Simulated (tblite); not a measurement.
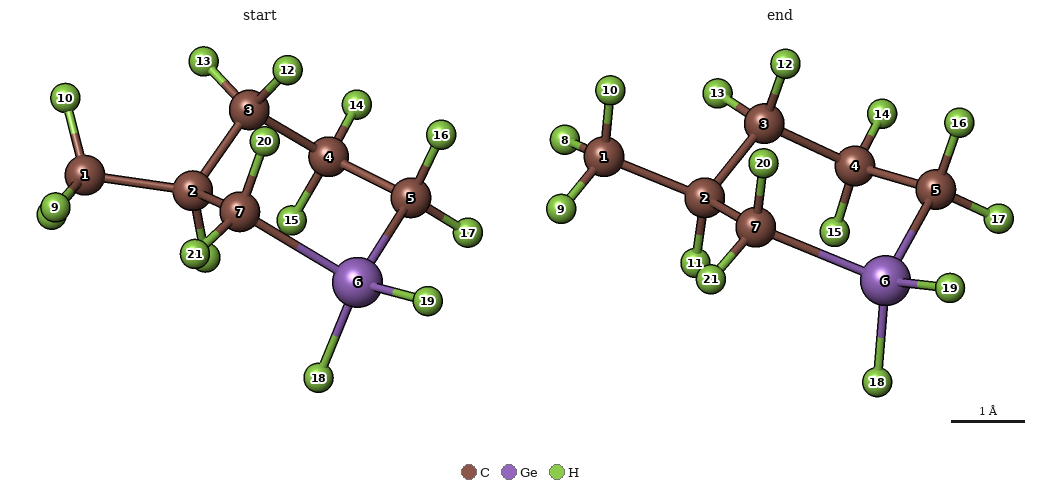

The structure of C$_{6}$H$_{14}$Ge before (left) and after (right) a relaxation, at one scale.

The picture is a ball-and-stick view, seen from a free direction.

Theory: tblite, GFN2-xTB geometry optimisation, gas phase. 

Describe what moved and what it gained.

H8 moves most after the best rigid fit: 1.05 Å. By element the largest moves are H 1.05 Å, C 0.32 Å, Ge 0.12 Å. Some distances before and after: Ge6–H18 1.563 → 1.507 Å, C2–C3 1.491 → 1.532 Å, C1–H8 1.125 → 1.088 Å, C2–H11 1.128 → 1.097 Å. Bond angles that change, for instance: C2–C7–Ge6 101.4° → 109.8°, H20–C7–H21 114.2° → 106.9°, C2–C3–C4 106.8° → 114.1°. Among other motions, torsion angles change about C1–C2 by about 40°, C2–C3 by about 25°, C2–C7 by about 25°. The energy falls by 19.4 kcal/mol in 69 geometry steps. Cost: 0.75 s on 1 thread of AMD EPYC 7R43 64-Core Processor (shared host).
